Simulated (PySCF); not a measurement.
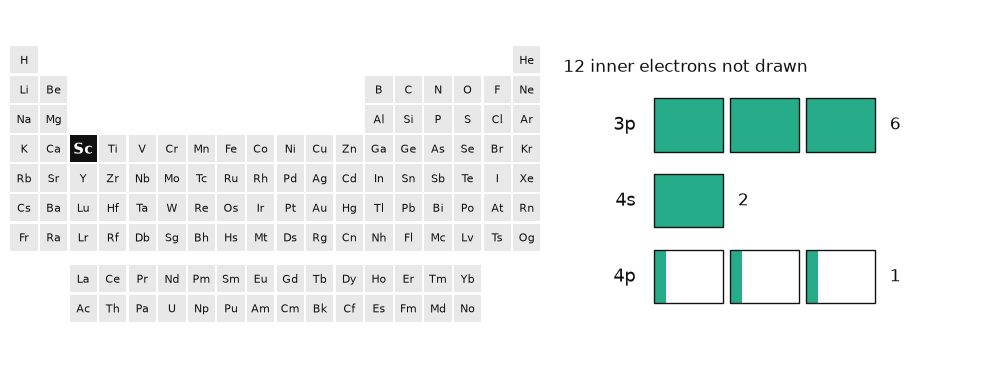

Figure 1. Left, the place of scandium in the periodic table; right, the outer shells of the nominal configuration: a box for each of the 2l + 1 orbitals, shaded by the share of the shell that is filled, with the electron count at the right.

# Atomic calculation for Sc

Sc, configuration 1s2 2s2 2p6 3s2 3p6 4s2 4p1, multiplicity 2. Computed at this level: unrestricted LDA, x2c-TZVPPall, spin-free X2C-1e, Gaussian nucleus (PySCF).

**The input**
```python
from pyscf import gto, scf, dft, mp, cc
import basis_set_exchange as bse
mol = gto.M(atom="Sc 0 0 0", charge=0, spin=1, symmetry="D2h",
            basis=gto.basis.parse(bse.get_basis("x2c-TZVPPall", elements=["Sc"], fmt="nwchem")),
            nucmod="G")
mf = dft.UKS(mol, xc="LDA,VWN").sfx2c1e()
mf.irrep_nelec = {'Ag': (4, 4), 'B1u': (2, 2), 'B2u': (3, 2), 'B3u': (2, 2)}
mf.kernel()
```

The script is an equivalent of what the driver set up; the driver started from orbitals of its own, so the log can be shorter than this script's would be, and it computed the properties (radii, ⟨L²⟩, response) afterwards. It held the occupations shell by shell, which the script's counts by irreducible representation don't always enforce.

Hardware: 1 CPU thread, shared host.

**The program's output (extracts)**
```
damping factor = 0
level_shift factor = 0
DIIS = <class 'pyscf.scf.diis.CDIIS'>
diis_start_cycle = 1
diis_space = 10
diis_damp = 0
SCF conv_tol = 1e-09
SCF conv_tol_grad = None
number electrons alpha = 11  beta = 10
XC functionals = LDA,VWN
    P. A. M. Dirac.,  Math. Proc. Cambridge Philos. Soc. 26, 376 (1930)
    F. Bloch.,  Z. Phys. 57, 545 (1929)
    S. H. Vosko, L. Wilk, and M. Nusair.,  Can. J. Phys. 58, 1200 (1980)
cycle= 1 E= -762.053682345338  delta_E= -0.0075  |g|= 0.0175  |ddm|= 0.421
cycle= 2 E= -762.053877827559  delta_E= -0.000195  |g|= 0.0091  |ddm|= 0.138
cycle= 3 E= -762.053917173899  delta_E= -3.93e-05  |g|= 0.00102  |ddm|= 0.033
cycle= 4 E= -762.053917424555  delta_E= -2.51e-07  |g|= 4.49e-05  |ddm|= 0.00222
cycle= 5 E= -762.053917427452  delta_E= -2.9e-09  |g|= 2.46e-06  |ddm|= 0.000408
cycle= 6 E= -762.05391742745  delta_E= 1.82e-12  |g|= 5.9e-07  |ddm|= 1.86e-05
converged SCF energy = -762.05391742745  <S^2> = 0.75378903  2S+1 = 2.0037854
```

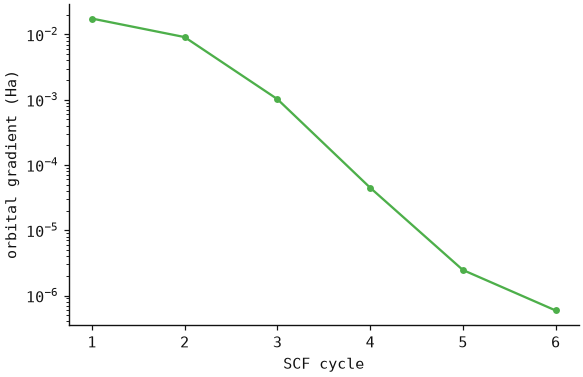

Figure 2. Convergence: orbital gradient against the SCF cycle. The residual falls at every step. It goes from 0.018 to 5.9×10⁻⁷ in 6 steps.

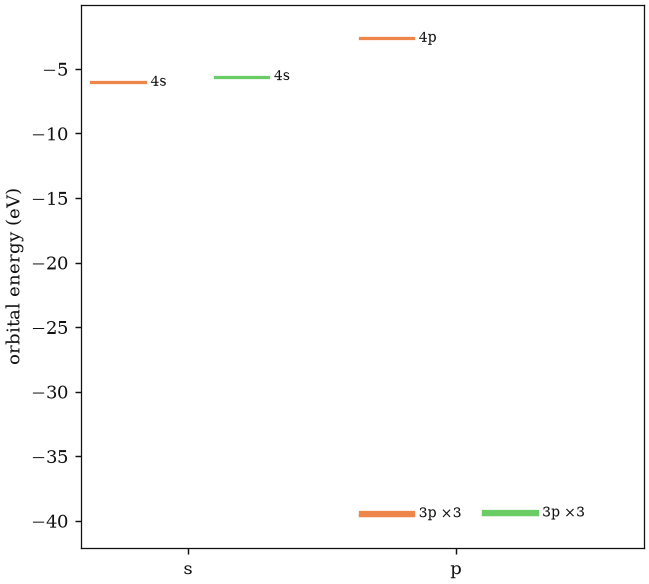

Figure 3. Orbital energies of the mean field, from the top down to −39.5 eV, by angular momentum, α spin at the left of each column and β at the right; ×n counts the orbitals under one label. Empty levels that the record names by l alone aren't drawn. The highest filled orbital is 4p α at −2.63 eV, the lowest empty one d α at −8.28 eV.

**Results in brief**

```tsv
quantity	value
outcome	converged
total energy	−762.053917 hartree
⟨S²⟩	0.754
⟨L²⟩	2.06
SCF iterations	6
CPU time	0.96 s (integrals apart)
```

**Notes**

The driver held the occupations shell by shell, and empty d levels lie below the filled 4p. The script shown fixes the counts by irreducible representation only, so by itself it can fall to another configuration. This is not the ground configuration of the species.
